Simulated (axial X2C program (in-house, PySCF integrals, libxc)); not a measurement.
**Relativistic diatomic calculation for RaLi⁻**

- system: RaLi⁻, single determinant with Ω = 0. The distance is the PBE0 minimum at charge −1.
- method: expectation values, HF and Kohn-Sham, two-component X2C with atomic mean-field Coulomb and Gaunt terms, Ra dyall-acv3z, Li dyall-av3z (cores contracted) (axial X2C program (in-house, PySCF integrals, libxc))

Output:
```
two-component X2C + atomic mean field  PBE0
basis functions 246  fitting functions 1210  grid points 5093
iter        total energy     max residual
   1     -25006.839967905     2.48e-05
   2     -25006.839967906     1.59e-06
converged
one-electron -34069.52994455  Coulomb 9504.88512632  exact exchange -110.72037885  xc functional -339.03608903  nuclear repulsion 33.58239992  atomic mean-field constant -26.02108171
```

Expectation values by level of theory:

| quantity | PBE0 | HF | BP86 | TPSSh | LDA |
| --- | --- | --- | --- | --- | --- |
| effective field for an electron dipole moment (GV/cm) | – | – | – | – | – |
| field gradient at the first nucleus (a.u.) | −2.74 | −2.96 | −2.46 | −2.81 | −2.45 |
| field gradient at the second nucleus (a.u.) | −0.00184 | −0.000527 | −0.00243 | −0.00221 | −0.00257 |
| A∥/gI, first nucleus (MHz) | – | – | – | – | – |
| A∥/gI, second nucleus (MHz) | – | – | – | – | – |

Each column comes from one determinant, in a basis with contracted cores. A dash marks a value that vanishes by symmetry, wasn't computed or didn't converge. The spread over the levels shows only part of the uncertainty.

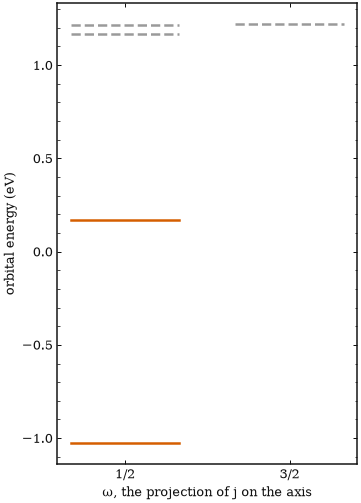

Figure 1. Orbital energies (PBE0) near the frontier at 4.16 Å, filled (solid) and empty (dashed); the Kramers partners at −ω are degenerate and not drawn. The highest filled spinor (1/2; 38 % Ra p, 36 % Li s) lies at 0.17 eV, the lowest empty one (1/2; 87 % Ra p, 7 % Li p) at 1.17 eV. A filled level above zero is held only by the finite basis .

Input:
```
{"zs": [88, 3], "q": -1, "bas": ["dyall-acv3z", "dyall-av3z"], "r0": 3.34, "levels": ["PBE0", "HF", "BP86", "TPSSh", "LDA"], "nst": 3}
```

The line is the task of a batch: nuclear charges, charge, bases, the levels to run, a first guess of the distance and further settings. This report covers the levels named above. The log is that of the reference distance, started from orbitals converged before.

The run was one of a batch that the task file lists, launched with:
```bash
python <driver script> task.json out
```

Key numbers:

- outcome: converged; a filled level lies above zero
- hardware: 1 thread of Intel Xeon (Granite Rapids), 64 GiB of memory available, shared host
- wall time: 4.4 s
- peak memory: 0.53 GiB

Remarks:

The highest filled level (PBE0, up to 0.17 eV) lies above zero. That is common for anions, where the functional's self-interaction leaves the outer electrons unbound; only the finite basis holds them, so such levels depend on it.
